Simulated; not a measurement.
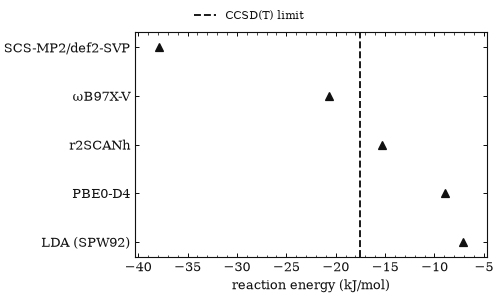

Electronic reaction energy of CH₈OSi₃ ([SiH3][SiH]1OC[SiH2]1) + H₂ ([H][H]) → CH₆OSi₂ (C1O[SiH2][SiH2]1) + SiH₄ ([SiH4]) (SMILES in brackets) at several levels (functionals in def2-TZVPP unless a basis is named), isolated molecules at PBE0-D4 triple-zeta geometries, minima by their frequencies, no zero-point or thermal terms. The line is frozen-core CCSD(T) at the basis limit (MP2 extrapolated from triple and quadruple zeta, plus CCSD(T) less MP2 in a smaller set). No dispersion term is added to r2SCANh. The distance of SCS-MP2/def2-SVP to the limit includes basis error.

**What range do the values span, the line included?**

From −37.9 kJ/mol (SCS-MP2/def2-SVP) to −7.1 kJ/mol (LDA (SPW92)).

**Give the values.**

```csv
level,kJ/mol,less CCSD(T) limit
SCS-MP2/def2-SVP,−37.9,−20.3
ωB97X-V,−20.7,−3.1
r2SCANh,−15.3,2.3
PBE0-D4,−9.0,8.6
LDA (SPW92),−7.1,10.5
CCSD(T) limit,−17.6,0.0
```
